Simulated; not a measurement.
## Nudged elastic band, with input and output: Ge64H (charge +1) (part 1 of 5)

Ge64H (defect cell, 65 atoms in the cell, total charge +1), computed with DFT, PBEsol, PAW, plane waves.

The run did not end well.

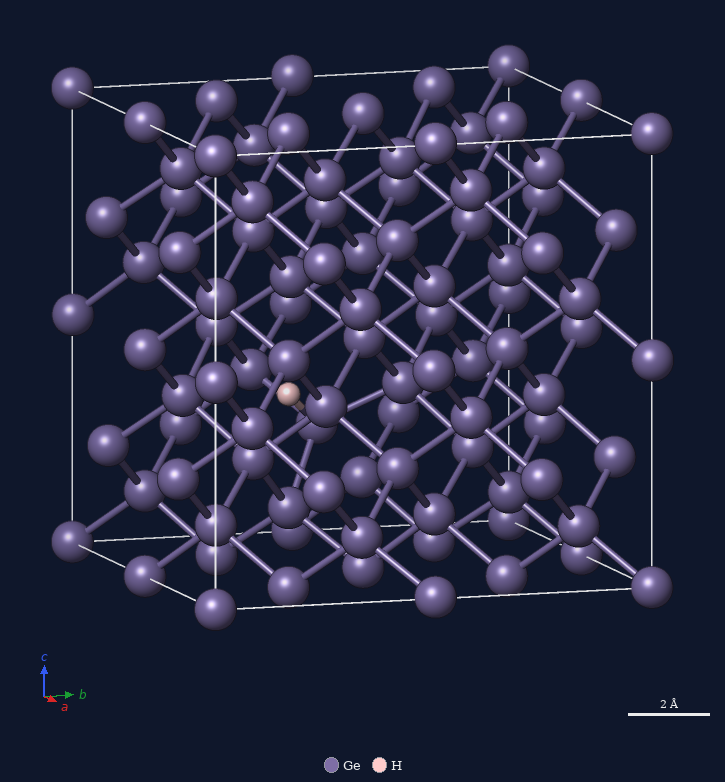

*The structure as given in the input (ball-and-stick view of the cell of the calculation, seen slightly off an axis). An atom can appear more than once, as a periodic image.*

**The input**
```yaml
crystal:
  lattice:
    - [11.351184, 0.000000, 0.000000]
    - [0.000000, 11.351184, 0.000000]
    - [0.000000, 0.000000, 11.351184]
  atoms:
    - { symbol: Ge, position: [0.000222, 0.999941, 0.000734] }
    - { symbol: Ge, position: [0.999032, 0.002163, 0.501080] }
    - { symbol: Ge, position: [0.003391, 0.503001, 0.003918] }
    - { symbol: Ge, position: [0.994458, 0.502183, 0.501455] }
    - { symbol: Ge, position: [0.500551, 0.002183, 0.999542] }
    - { symbol: Ge, position: [0.497816, 0.003207, 0.498313] }
    - { symbol: Ge, position: [0.500954, 0.502120, 0.994967] }
    - { symbol: Ge, position: [0.500408, 0.504965, 0.500905] }
    - { symbol: Ge, position: [0.124781, 0.125522, 0.125229] }
    - { symbol: Ge, position: [0.124944, 0.122816, 0.629135] }
    - { symbol: Ge, position: [0.132786, 0.619392, 0.133158] }
    - { symbol: Ge, position: [0.124275, 0.624924, 0.624114] }
    - { symbol: Ge, position: [0.628752, 0.122743, 0.125389] }
    - { symbol: Ge, position: [0.623652, 0.125734, 0.624094] }
    - { symbol: Ge, position: [0.623615, 0.624935, 0.124730] }
    - { symbol: Ge, position: [0.627446, 0.623890, 0.627886] }
    - { symbol: Ge, position: [0.247232, 0.249263, 0.997119] }
    - { symbol: Ge, position: [0.245948, 0.249502, 0.502864] }
    - { symbol: Ge, position: [0.250835, 0.746818, 0.003673] }
    - { symbol: Ge, position: [0.247101, 0.753229, 0.500477] }
    - { symbol: Ge, position: [0.750013, 0.249418, 0.000241] }
    - { symbol: Ge, position: [0.747485, 0.251085, 0.499085] }
    - { symbol: Ge, position: [0.749202, 0.749659, 0.000433] }
    - { symbol: Ge, position: [0.747852, 0.751098, 0.501850] }
    - { symbol: Ge, position: [0.378630, 0.372062, 0.114453] }
    - { symbol: Ge, position: [0.373209, 0.377568, 0.622372] }
    - { symbol: Ge, position: [0.374683, 0.877908, 0.123312] }
    - { symbol: Ge, position: [0.375107, 0.876514, 0.623734] }
    - { symbol: Ge, position: [0.874046, 0.376942, 0.122884] }
    - { symbol: Ge, position: [0.873103, 0.374126, 0.625170] }
    - { symbol: Ge, position: [0.876635, 0.872828, 0.123677] }
    - { symbol: Ge, position: [0.874116, 0.876472, 0.624395] }
    - { symbol: Ge, position: [0.249943, 0.000688, 0.250440] }
    - { symbol: Ge, position: [0.250929, 0.996111, 0.753193] }
    - { symbol: Ge, position: [0.280672, 0.468247, 0.281449] }
    - { symbol: Ge, position: [0.249445, 0.499828, 0.750223] }
    - { symbol: Ge, position: [0.752743, 0.996080, 0.251417] }
    - { symbol: Ge, position: [0.749855, 0.000295, 0.750433] }
    - { symbol: Ge, position: [0.749700, 0.499835, 0.249920] }
    - { symbol: Ge, position: [0.752183, 0.498097, 0.752641] }
    - { symbol: Ge, position: [0.372336, 0.130869, 0.372704] }
    - { symbol: Ge, position: [0.374542, 0.126157, 0.873417] }
    - { symbol: Ge, position: [0.376597, 0.634394, 0.377108] }
    - { symbol: Ge, position: [0.374096, 0.628235, 0.871948] }
    - { symbol: Ge, position: [0.872976, 0.126134, 0.375006] }
    - { symbol: Ge, position: [0.874206, 0.126005, 0.874634] }
    - { symbol: Ge, position: [0.871502, 0.628259, 0.374503] }
    - { symbol: Ge, position: [0.875538, 0.626336, 0.875960] }
    - { symbol: Ge, position: [0.996623, 0.249221, 0.247684] }
    - { symbol: Ge, position: [0.999808, 0.249448, 0.750466] }
    - { symbol: Ge, position: [0.003273, 0.746773, 0.251229] }
    - { symbol: Ge, position: [0.999965, 0.749702, 0.749645] }
    - { symbol: Ge, position: [0.502475, 0.249500, 0.246284] }
    - { symbol: Ge, position: [0.498637, 0.251089, 0.747939] }
    - { symbol: Ge, position: [0.499995, 0.753229, 0.247630] }
    - { symbol: Ge, position: [0.501403, 0.751095, 0.748294] }
    - { symbol: Ge, position: [0.113851, 0.371950, 0.379230] }
    - { symbol: Ge, position: [0.122400, 0.376969, 0.874566] }
    - { symbol: Ge, position: [0.122799, 0.877904, 0.375164] }
    - { symbol: Ge, position: [0.123179, 0.872868, 0.877106] }
    - { symbol: Ge, position: [0.621886, 0.377566, 0.373670] }
    - { symbol: Ge, position: [0.624720, 0.374135, 0.873561] }
    - { symbol: Ge, position: [0.623272, 0.876527, 0.375592] }
    - { symbol: Ge, position: [0.623855, 0.876432, 0.874672] }
    - { symbol: H, position: [0.360441, 0.377562, 0.361420] }
  symmetry: { detect: false }
kpoints:
  mp_grid: { grid: [1, 1, 1], shift: [0.25, 0.25, 0.25] }
hamiltonian:
  xc: pbesol
total_charge: 1
scf:
  occupations: { method: fermi_dirac, width: 0.01 }
neb:
  images: 5
  f_tol: 0.06
  max_iterations: 90
  relax_end_points: true
  final_atoms:
    - { symbol: Ge, position: [0.000222, 0.999941, 0.000734] }
    - { symbol: Ge, position: [0.999032, 0.002163, 0.501080] }
    - { symbol: Ge, position: [0.003391, 0.503001, 0.003918] }
    - { symbol: Ge, position: [0.994458, 0.502183, 0.501455] }
    - { symbol: Ge, position: [0.500551, 0.002183, 0.999542] }
    - { symbol: Ge, position: [0.497816, 0.003207, 0.498313] }
    - { symbol: Ge, position: [0.500954, 0.502120, 0.994967] }
    - { symbol: Ge, position: [0.500408, 0.504965, 0.500905] }
    - { symbol: Ge, position: [0.124781, 0.125522, 0.125229] }
    - { symbol: Ge, position: [0.124944, 0.122816, 0.629135] }
    - { symbol: Ge, position: [0.132786, 0.619392, 0.133158] }
    - { symbol: Ge, position: [0.124275, 0.624924, 0.624114] }
    - { symbol: Ge, position: [0.628752, 0.122743, 0.125389] }
    - { symbol: Ge, position: [0.623652, 0.125734, 0.624094] }
    - { symbol: Ge, position: [0.623615, 0.624935, 0.124730] }
    - { symbol: Ge, position: [0.627446, 0.623890, 0.627886] }
    - { symbol: Ge, position: [0.247232, 0.249263, 0.997119] }
    - { symbol: Ge, position: [0.245948, 0.249502, 0.502864] }
    - { symbol: Ge, position: [0.250835, 0.746818, 0.003673] }
    - { symbol: Ge, position: [0.247101, 0.753229, 0.500477] }
    - { symbol: Ge, position: [0.750013, 0.249418, 0.000241] }
    - { symbol: Ge, position: [0.747485, 0.251085, 0.499085] }
    - { symbol: Ge, position: [0.749202, 0.749659, 0.000433] }
    - { symbol: Ge, position: [0.747852, 0.751098, 0.501850] }
    - { symbol: Ge, position: [0.378630, 0.372062, 0.114453] }
    - { symbol: Ge, position: [0.373209, 0.377568, 0.622372] }
    - { symbol: Ge, position: [0.374683, 0.877908, 0.123312] }
    - { symbol: Ge, position: [0.375107, 0.876514, 0.623734] }
    - { symbol: Ge, position: [0.874046, 0.376942, 0.122884] }
    - { symbol: Ge, position: [0.873103, 0.374126, 0.625170] }
    - { symbol: Ge, position: [0.876635, 0.872828, 0.123677] }
    - { symbol: Ge, position: [0.874116, 0.876472, 0.624395] }
    - { symbol: Ge, position: [0.249943, 0.000688, 0.250440] }
    - { symbol: Ge, position: [0.250929, 0.996111, 0.753193] }
    - { symbol: Ge, position: [0.280672, 0.468247, 0.281449] }
    - { symbol: Ge, position: [0.249445, 0.499828, 0.750223] }
    - { symbol: Ge, position: [0.752743, 0.996080, 0.251417] }
    - { symbol: Ge, position: [0.749855, 0.000295, 0.750433] }
    - { symbol: Ge, position: [0.749700, 0.499835, 0.249920] }
    - { symbol: Ge, position: [0.752183, 0.498097, 0.752641] }
    - { symbol: Ge, position: [0.372336, 0.130869, 0.372704] }
    - { symbol: Ge, position: [0.374542, 0.126157, 0.873417] }
    - { symbol: Ge, position: [0.376597, 0.634394, 0.377108] }
    - { symbol: Ge, position: [0.374096, 0.628235, 0.871948] }
    - { symbol: Ge, position: [0.872976, 0.126134, 0.375006] }
    - { symbol: Ge, position: [0.874206, 0.126005, 0.874634] }
    - { symbol: Ge, position: [0.871502, 0.628259, 0.374503] }
    - { symbol: Ge, position: [0.875538, 0.626336, 0.875960] }
    - { symbol: Ge, position: [0.996623, 0.249221, 0.247684] }
    - { symbol: Ge, position: [0.999808, 0.249448, 0.750466] }
    - { symbol: Ge, position: [0.003273, 0.746773, 0.251229] }
    - { symbol: Ge, position: [0.999965, 0.749702, 0.749645] }
    - { symbol: Ge, position: [0.502475, 0.249500, 0.246284] }
    - { symbol: Ge, position: [0.498637, 0.251089, 0.747939] }
    - { symbol: Ge, position: [0.499995, 0.753229, 0.247630] }
    - { symbol: Ge, position: [0.501403, 0.751095, 0.748294] }
    - { symbol: Ge, position: [0.113851, 0.371950, 0.379230] }
    - { symbol: Ge, position: [0.122400, 0.376969, 0.874566] }
    - { symbol: Ge, position: [0.122799, 0.877904, 0.375164] }
    - { symbol: Ge, position: [0.123179, 0.872868, 0.877106] }
    - { symbol: Ge, position: [0.621886, 0.377566, 0.373670] }
    - { symbol: Ge, position: [0.624720, 0.374135, 0.873561] }
    - { symbol: Ge, position: [0.623272, 0.876527, 0.375592] }
    - { symbol: Ge, position: [0.623855, 0.876432, 0.874672] }
    - { symbol: H, position: [0.485441, 0.502562, 0.236420] }
```

Run on 1 × NVIDIA H100 80GB HBM3, 4 threads of AMD EPYC, 65 GiB of memory available, shared host.

Launch command:
```bash
dft run in.yaml --threads 4 --pin off --max-ram 61750MiB --runs-dir r --events-out ev --progress --plain --backend cuda --devices 0, --max-vram 37GiB
```

**The program's output**
```
Pseudopotentials: kind: paw
Functional definition: PBEsol
  exchange = pbesol_x
  correlation = pbesol_c
parallel-image band execution: 3 concurrent image workers
NEB image 0
Crystal: 65 atoms, lattice volume = 1462.593 Å³
Basis set: ecut = 420 eV, 28425 PW (Γ), exchange–correlation on 160×160×160 points (8 copies of the dense FFT grid, shifted against one another)
Bands: 538, of which v1, the nominal top of the filled ones, is band 448 counted from 1 (447 counted from 0)
Symmetry: 1 space group operations
k-points: 1
Non-local potential: Ge, projectors of the file, l = 0: 2, l = 1: 2, l = 2: 3, l = 3: 1
Non-local potential: H, projectors of the file, l = 0: 2, l = 1: 1
PAW form: soft (Blöchl's): semilocal exchange-correlation on the pseudo side does not see the compensation charge
PAW frozen core: Ge, regenerated for the run's functional, and the local potential with it (the file was generated under x = pbe(κ = 0.804, μ = 0.2195149727645171), c = pbe(β = 0.06672455060314922))
PAW one-centre angular grid: Ge, 590 points (default); XC on 64 Gauss nodes
PAW one-centre angular grid: H, 110 points (default); XC on 64 Gauss nodes
Initial density: superposition of atomic densities (neutral atoms scaled as one to the charged cell's electrons: chi_scale 0, normalization atom), corrected by the library's trained network
Initial wavefunctions: pseudopotential atomic-orbital guess
Functional: x = pbesol(κ = 0.804, μ = 0.12345679012345678), c = pbesol(β = 0.046)
SCF iter   1: F=—  HF=-272245.904101 eV  |F-HF|=—  |Δ(HF+E_count)|=         —  Δρ=5.06e-3  dr2=4.24e-1  ethr=1.77e-3  ⟨swp⟩=6.0  Hψ=1912  notcnv=0  defer=2
preconditioner: auto → Resta (q_TF=auto, 2.514 Å⁻¹)  ε∞=2.7  [insulator: Δε(μ)=0.306 eV  Ē_g=22.413 eV  σ=0.010 eV  W_gap=1.00  n_scr=388 (ndim 8)  ℏωp=29.1 eV  f_vac=0.076  D(μ)=0.00/eV (n_scr^D=0)  ε∞_Penn≈2.7]
SCF iter   2: F=—  HF=-272245.810499 eV  |F-HF|=—  |Δ(HF+E_count)|=   9.36e-2  Δρ=2.28e-3  dr2=1.11e-1  ethr=4.73e-5  ⟨swp⟩=3.0  Hψ=1073  notcnv=0  defer=84
SCF iter   3: F=—  HF=-272245.801906 eV  |F-HF|=—  |Δ(HF+E_count)|=   8.59e-3  Δρ=1.33e-3  dr2=6.50e-2  ethr=1.24e-5  ⟨swp⟩=3.0  Hψ=908  notcnv=0  defer=84
SCF iter   4: F=—  HF=-272245.801408 eV  |F-HF|=—  |Δ(HF+E_count)|=   4.98e-4  Δρ=4.06e-4  dr2=1.02e-2  ethr=7.25e-6  ⟨swp⟩=2.0  Hψ=556  notcnv=0  defer=84
SCF iter   5: F=—  HF=-272245.797244 eV  |F-HF|=—  |Δ(HF+E_count)|=   4.16e-3  Δρ=1.81e-4  dr2=6.31e-4  ethr=1.14e-6  ⟨swp⟩=3.0  Hψ=908  notcnv=0  defer=84
SCF iter   6: F=—  HF=-272245.797660 eV  |F-HF|=—  |Δ(HF+E_count)|=   4.16e-4  Δρ=8.39e-5  dr2=3.61e-4  ethr=7.04e-8  ⟨swp⟩=2.0  Hψ=902  notcnv=0  defer=84
SCF iter   7: F=—  HF=-272245.797623 eV  |F-HF|=—  |Δ(HF+E_count)|=   3.64e-5  Δρ=3.84e-5  dr2=3.67e-5  ethr=4.03e-8  ⟨swp⟩=2.0  Hψ=902  notcnv=0  defer=84
SCF iter   8: F=—  HF=-272245.799382 eV  |F-HF|=—  |Δ(HF+E_count)|=   1.76e-3  Δρ=1.49e-5  dr2=1.12e-5  ethr=4.10e-9  ⟨swp⟩=2.0  Hψ=986  notcnv=0  defer=84
SCF iter   9: F=—  HF=-272245.799381 eV  |F-HF|=—  |Δ(HF+E_count)|=   1.27e-6  Δρ=6.14e-6  dr2=3.73e-7  ethr=1.25e-9  ⟨swp⟩=2.0  Hψ=899  notcnv=0  defer=84
SCF iter  10: F=-272245.799381 eV  HF=-272245.799381 eV  |F-HF|=5.43e-8  |Δ(HF+E_count)|=   4.44e-7  Δρ=1.48e-6  dr2=7.64e-8  ethr=1.12e-11  ⟨swp⟩=3.0  Hψ=1438  notcnv=0
SCF 1 converged in 10 iterations: F = -272245.799381 eV  dr2 = 7.64e-8
  greatest PAW one-centre occupation: 0.998 electrons in one spin orbital (limit 2), on the Ge atom at site 17 (counted from 0), in its partial waves of l = 2
NSCF: frozen V_eff on 1 k-points
NEB image 6
SCF iter   1: F=—  HF=-272244.667834 eV  |F-HF|=—  |Δ(HF+E_count)|=         —  Δρ=4.95e-3  dr2=3.68e-1  ethr=1.77e-3  ⟨swp⟩=6.0  Hψ=1914  notcnv=0  defer=1
preconditioner: auto → Resta (q_TF=auto, 2.514 Å⁻¹)  ε∞=2.7  [insulator: Δε(μ)=0.111 eV  Ē_g=22.401 eV  σ=0.010 eV  W_gap=0.99  n_scr=388 (ndim 8)  ℏωp=29.1 eV  f_vac=0.075  D(μ)=1.53/eV (n_scr^D=0)  ε∞_Penn≈2.7]
SCF iter   2: F=—  HF=-272244.583487 eV  |F-HF|=—  |Δ(HF+E_count)|=   8.43e-2  Δρ=2.37e-3  dr2=1.00e-1  ethr=4.10e-5  ⟨swp⟩=2.0  Hψ=1038  notcnv=0  defer=83
preconditioner: auto → LDOS  [insulator: Δε(μ)=0.055 eV  Ē_g=22.341 eV  σ=0.010 eV  W_gap=0.88  n_scr=388 (ndim 8)  ℏωp=29.1 eV  f_vac=0.071  D(μ)=22.72/eV (n_scr^D=122)  ε∞_Penn≈2.7  β→1.0]
SCF iter   3: F=—  HF=-272244.577714 eV  |F-HF|=—  |Δ(HF+E_count)|=   5.77e-3  Δρ=7.64e-4  dr2=1.33e-2  ethr=1.12e-5  ⟨swp⟩=4.0  Hψ=911  notcnv=0  defer=83
SCF iter   4: F=—  HF=-272244.579517 eV  |F-HF|=—  |Δ(HF+E_count)|=   1.80e-3  Δρ=5.86e-4  dr2=9.87e-3  ethr=1.49e-6  ⟨swp⟩=2.0  Hψ=910  notcnv=0  defer=83
SCF iter   5: F=—  HF=-272244.579987 eV  |F-HF|=—  |Δ(HF+E_count)|=   4.69e-4  Δρ=2.70e-4  dr2=2.18e-3  ethr=1.10e-6  ⟨swp⟩=2.0  Hψ=600  notcnv=0  defer=83
SCF iter   6: F=—  HF=-272244.575184 eV  |F-HF|=—  |Δ(HF+E_count)|=   4.80e-3  Δρ=1.90e-4  dr2=1.01e-3  ethr=2.44e-7  ⟨swp⟩=2.0  Hψ=903  notcnv=0  defer=83
SCF iter   7: F=—  HF=-272244.576724 eV  |F-HF|=—  |Δ(HF+E_count)|=   1.54e-3  Δρ=9.89e-5  dr2=2.84e-4  ethr=1.13e-7  ⟨swp⟩=2.0  Hψ=523  notcnv=0  defer=83
SCF iter   8: F=—  HF=-272244.575021 eV  |F-HF|=—  |Δ(HF+E_count)|=   1.70e-3  Δρ=2.62e-5  dr2=2.45e-5  ethr=3.17e-8  ⟨swp⟩=2.0  Hψ=551  notcnv=0  defer=83
NSCF: frozen V_eff on 1 k-points
NEB end point (image 0): max|allowed force component| = 1.825e-2 eV/Å (the criterion of neb.relax_end_points is 1.200e-2)
NEB end point (image 6): max|allowed force component| = 1.181e0 eV/Å (the criterion of neb.relax_end_points is 1.200e-2)
NEB image 0, for its relaxation
Initial density: handed on by an earlier stage of this run
Initial wavefunctions: those handed on with the density
preconditioner: auto → Resta (q_TF=auto, 2.514 Å⁻¹)  ε∞=2.7  [insulator: Δε(μ)=0.240 eV  Ē_g=22.323 eV  σ=0.010 eV  W_gap=1.00  n_scr=388 (ndim 8)  ℏωp=29.1 eV  f_vac=0.061  D(μ)=0.00/eV (n_scr^D=0)  ε∞_Penn≈2.7]
NEB image 0, for its relaxation
preconditioner: auto → Resta (q_TF=auto, 2.514 Å⁻¹)  ε∞=2.7  [insulator: Δε(μ)=0.242 eV  Ē_g=22.323 eV  σ=0.010 eV  W_gap=1.00  n_scr=388 (ndim 8)  ℏωp=29.1 eV  f_vac=0.061  D(μ)=0.00/eV (n_scr^D=0)  ε∞_Penn≈2.7]
NEB image 0
NSCF: frozen V_eff on 1 k-points
NEB end point (image 0): relaxed in 9 SCF iterations, 0.000040 eV lower, largest move of an atom 0.009 Å; not tested for a saddle point
NEB image 6, for its relaxation
preconditioner: auto → LDOS  [insulator: Δε(μ)=0.062 eV  Ē_g=22.312 eV  σ=0.010 eV  W_gap=0.91  n_scr=388 (ndim 8)  ℏωp=29.1 eV  f_vac=0.060  D(μ)=16.40/eV (n_scr^D=80)  ε∞_Penn≈2.7  β→1.0]
NEB image 6, for its relaxation
preconditioner: auto → LDOS  [insulator: Δε(μ)=0.067 eV  Ē_g=22.317 eV  σ=0.010 eV  W_gap=0.93  n_scr=388 (ndim 8)  ℏωp=29.1 eV  f_vac=0.060  D(μ)=13.28/eV (n_scr^D=56)  ε∞_Penn≈2.7  β→1.0]
NEB image 6, for its relaxation
preconditioner: auto → LDOS  [insulator: Δε(μ)=0.079 eV  Ē_g=22.320 eV  σ=0.010 eV  W_gap=0.96  n_scr=388 (ndim 8)  ℏωp=29.1 eV  f_vac=0.061  D(μ)=7.26/eV (n_scr^D=18)  ε∞_Penn≈2.7  β→1.0]
NEB image 6, for its relaxation
preconditioner: auto → LDOS  [insulator: Δε(μ)=0.093 eV  Ē_g=22.324 eV  σ=0.010 eV  W_gap=0.98  n_scr=388 (ndim 8)  ℏωp=29.1 eV  f_vac=0.061  D(μ)=3.70/eV (n_scr^D=6)  ε∞_Penn≈2.7  β→1.0]
NEB image 6, for its relaxation
preconditioner: auto → Resta (q_TF=auto, 2.514 Å⁻¹)  ε∞=2.7  [insulator: Δε(μ)=0.112 eV  Ē_g=22.323 eV  σ=0.010 eV  W_gap=0.99  n_scr=388 (ndim 8)  ℏωp=29.1 eV  f_vac=0.061  D(μ)=1.45/eV (n_scr^D=0)  ε∞_Penn≈2.7]
NEB image 6, for its relaxation
preconditioner: auto → Resta (q_TF=auto, 2.514 Å⁻¹)  ε∞=2.7  [insulator: Δε(μ)=0.174 eV  Ē_g=22.324 eV  σ=0.010 eV  W_gap=1.00  n_scr=388 (ndim 8)  ℏωp=29.1 eV  f_vac=0.061  D(μ)=0.07/eV (n_scr^D=0)  ε∞_Penn≈2.7]
NEB image 6, for its relaxation
preconditioner: auto → Resta (q_TF=auto, 2.514 Å⁻¹)  ε∞=2.7  [insulator: Δε(μ)=0.269 eV  Ē_g=22.328 eV  σ=0.010 eV  W_gap=1.00  n_scr=388 (ndim 8)  ℏωp=29.1 eV  f_vac=0.061  D(μ)=0.00/eV (n_scr^D=0)  ε∞_Penn≈2.7]
NEB image 6, for its relaxation
preconditioner: auto → Resta (q_TF=auto, 2.514 Å⁻¹)  ε∞=2.7  [insulator: Δε(μ)=0.202 eV  Ē_g=22.321 eV  σ=0.010 eV  W_gap=1.00  n_scr=388 (ndim 8)  ℏωp=29.1 eV  f_vac=0.061  D(μ)=0.02/eV (n_scr^D=0)  ε∞_Penn≈2.7]
NEB image 6, for its relaxation
preconditioner: auto → Resta (q_TF=auto, 2.514 Å⁻¹)  ε∞=2.7  [insulator: Δε(μ)=0.241 eV  Ē_g=22.325 eV  σ=0.010 eV  W_gap=1.00  n_scr=388 (ndim 8)  ℏωp=29.1 eV  f_vac=0.061  D(μ)=0.00/eV (n_scr^D=0)  ε∞_Penn≈2.7]
NEB image 6, for its relaxation
preconditioner: auto → Resta (q_TF=auto, 2.514 Å⁻¹)  ε∞=2.7  [insulator: Δε(μ)=0.269 eV  Ē_g=22.324 eV  σ=0.010 eV  W_gap=1.00  n_scr=388 (ndim 8)  ℏωp=29.1 eV  f_vac=0.062  D(μ)=0.00/eV (n_scr^D=0)  ε∞_Penn≈2.7]
NEB image 6, for its relaxation
preconditioner: auto → Resta (q_TF=auto, 2.514 Å⁻¹)  ε∞=2.7  [insulator: Δε(μ)=0.243 eV  Ē_g=22.323 eV  σ=0.010 eV  W_gap=1.00  n_scr=388 (ndim 8)  ℏωp=29.1 eV  f_vac=0.061  D(μ)=0.00/eV (n_scr^D=0)  ε∞_Penn≈2.7]
NEB image 6, for its relaxation
NEB image 6, for its relaxation
NEB image 6
NSCF: frozen V_eff on 1 k-points
NEB end point (image 6): relaxed in 105 SCF iterations, 1.222685 eV lower, largest move of an atom 0.574 Å; not tested for a saddle point
NEB image 1
preconditioner: auto → Resta (q_TF=auto, 2.514 Å⁻¹)  ε∞=2.7  [insulator: Δε(μ)=0.287 eV  Ē_g=22.413 eV  σ=0.010 eV  W_gap=1.00  n_scr=388 (ndim 8)  ℏωp=29.1 eV  f_vac=0.076  D(μ)=0.00/eV (n_scr^D=0)  ε∞_Penn≈2.7]
NEB image 2
preconditioner: auto → Resta (q_TF=auto, 2.514 Å⁻¹)  ε∞=2.7  [insulator: Δε(μ)=0.224 eV  Ē_g=22.412 eV  σ=0.010 eV  W_gap=1.00  n_scr=388 (ndim 8)  ℏωp=29.1 eV  f_vac=0.076  D(μ)=0.01/eV (n_scr^D=0)  ε∞_Penn≈2.7]
NEB image 3
preconditioner: auto → Resta (q_TF=auto, 2.514 Å⁻¹)  ε∞=2.7  [insulator: Δε(μ)=0.190 eV  Ē_g=22.411 eV  σ=0.010 eV  W_gap=1.00  n_scr=388 (ndim 8)  ℏωp=29.1 eV  f_vac=0.075  D(μ)=0.03/eV (n_scr^D=0)  ε∞_Penn≈2.7]
NEB image 4
preconditioner: auto → Resta (q_TF=auto, 2.514 Å⁻¹)  ε∞=2.7  [insulator: Δε(μ)=0.225 eV  Ē_g=22.412 eV  σ=0.010 eV  W_gap=1.00  n_scr=388 (ndim 8)  ℏωp=29.1 eV  f_vac=0.076  D(μ)=0.01/eV (n_scr^D=0)  ε∞_Penn≈2.7]
NEB image 5
preconditioner: auto → Resta (q_TF=auto, 2.514 Å⁻¹)  ε∞=2.7  [insulator: Δε(μ)=0.288 eV  Ē_g=22.413 eV  σ=0.010 eV  W_gap=1.00  n_scr=388 (ndim 8)  ℏωp=29.1 eV  f_vac=0.076  D(μ)=0.00/eV (n_scr^D=0)  ε∞_Penn≈2.7]
NEB iter   1: max|band force component| = 7.440e-1 eV/Å  barrier→ = 0.7605 eV  barrier← = 0.7605 eV  Δτ_max = 0.1607 Å  (79 SCF iters)
```

The PBEsol path search behind this (65 atoms in its input) was stopped at its time limit after 14 min of wall time on one NVIDIA H100 GPU, with 4 threads of AMD EPYC 7R13. The machine was shared, and the program was a development build.
